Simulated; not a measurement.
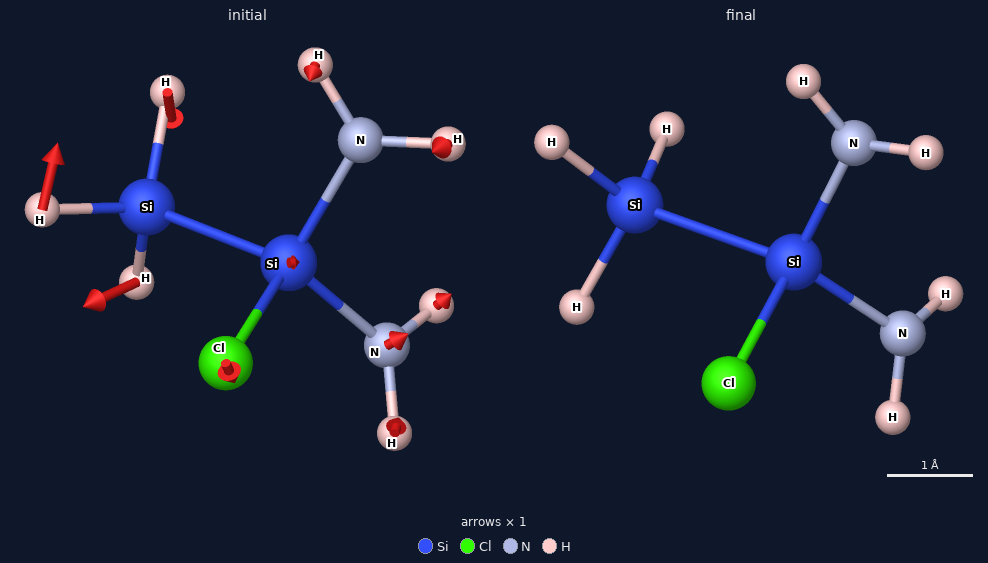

The structure of Si2N2H7Cl before (left) and after (right) a relaxation, at one scale. The red arrows give the displacements, at their true length.

The picture is a ball-and-stick view, seen at a tilt.

The run prepares the start of a later molecular dynamics calculation, from a guessed geometry.

The calculation used RKS PBE/def2-SVP. Settings: no spin polarisation; force threshold 0.02 eV/Å; at most 40 steps.

What changed between the two?

An H atom moves most after the best rigid fit: 0.90 Å. By element the largest moves are H 0.90 Å, Cl 0.41 Å, N 0.33 Å, Si 0.15 Å. Near-neighbour distances that change, for instance: Si–Si 2.218 → 2.357 Å, N–Si 1.820 → 1.730 Å, H–Si 1.460 → 1.509 Å, H–N 1.060 → 1.023 Å. Bond angles that change, for instance: Si–Si–N 109.5° → 119.9°, H–N–H 120.0° → 111.1°, Cl–Si–N 109.5° → 116.8°. Among other motions, groups turn about Si–Si by about 40°. The energy falls by 74.8 kJ/mol in 13 geometry steps. The largest force component goes from 2.8 to 0.015 eV/Å. The run took 62 s on 2 threads of Intel(R) Xeon(R) Platinum 8259CL CPU @ 2.50GHz (Skylake/Cascade Lake) (shared host), peak memory 0.17 GiB.
